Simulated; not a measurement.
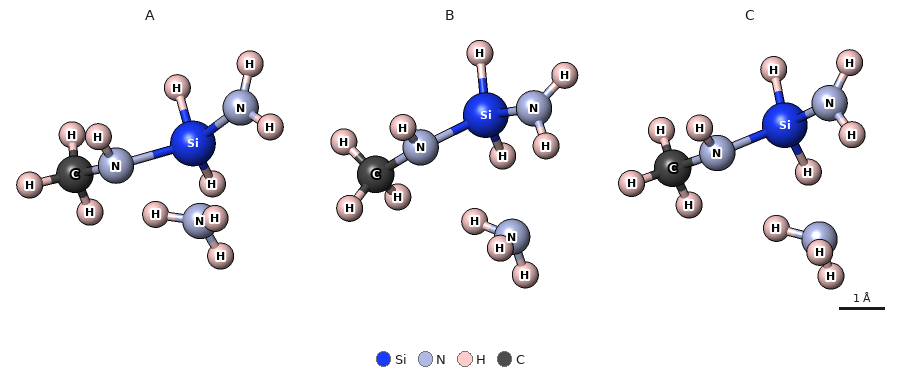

3 geometries from one relaxation of CH11N3Si (started from a transition state, displaced along its imaginary mode), in shuffled order. A ball-and-stick model, seen at a tilt.

Method: RKS PBE0-D4/def2-TZVP. Settings: force threshold 0.005 eV/Å; at most 200 steps.

### Put them in the order of the run, from the start to the converged end.

A, C, B. They are steps 0, 6, 25, at +95.2 kJ/mol, +8.36 kJ/mol relative to the last. After 21 accepted moves (25 points after the start) the energy has fallen by 95.2 kJ/mol. Largest force component: 3.3 eV/Å at the start, 0.0043 eV/Å at the end. The line search rejected the trial steps at points 10, 14, 16, 19 of the run, counted from 0. An H atom moves most after the best rigid fit: 0.99 Å. Largest moves by element: H 0.99 Å, N 0.80 Å, Si 0.80 Å, C 0.05 Å. Some distances before and after: N–Si 2.100 → 3.608 Å, H–Si 2.077 → 3.007 Å, H–N 1.528 → 2.382 Å, N–Si 1.838 → 1.728 Å. Bond angles that change, for instance: H–Si–N 97.6° → 116.4°, N–Si–N 122.7° → 107.2°, H–N–H 119.5° → 107.7°. The run took 55 s on 8 threads of Arm Neoverse V2, with other jobs on the host.
